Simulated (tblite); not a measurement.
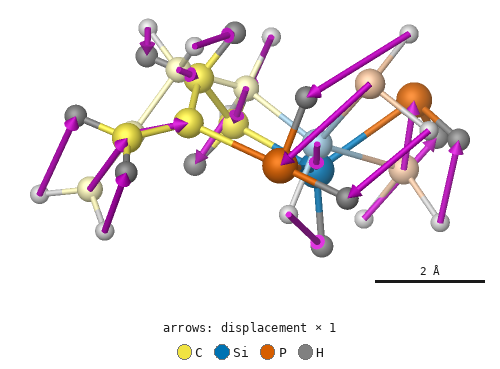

This is a relaxation of C4H11P2Si (multiplicity 2). The starting structure is drawn faded, the final one solid; purple arrows show the displacements, at their true length. The two geometries are superimposed by the best rigid fit.

The picture is a ball-and-stick view, seen at a tilt.

Theory: GFN2-xTB geometry optimisation, gas phase (tblite 0.8.0). 

> What did the optimiser do to the structure, and how much energy did it gain?

The largest move after the best rigid fit is that of an H atom, 2.41 Å. By element the largest moves are H 2.41 Å, P 2.25 Å, C 1.57 Å, Si 0.85 Å. Among the contacts that change: C–P 4.701 → 1.955 Å, H–P 1.402 → 1.512 Å, C–Si 1.847 → 1.912 Å, H–P 1.412 → 1.382 Å. New bonds form, among them: C–P (4.70 → 1.96 Å). Among the angles between lasting bonds that change: C–C–C 178.5° → 127.6°, C–Si–P 110.9° → 97.9°, C–C–Si 117.9° → 106.6°. Among other motions, torsion angles change about C–Si by about 90°. After 218 geometry steps the energy has fallen by 1.246 eV.

The GFN2-xTB geometry optimisation behind this (18 atoms in its input) took 3.4 s of wall time on one thread of Arm Neoverse N1, with a peak memory of 0.18 GiB. The host was shared with other jobs, which can slow a run.
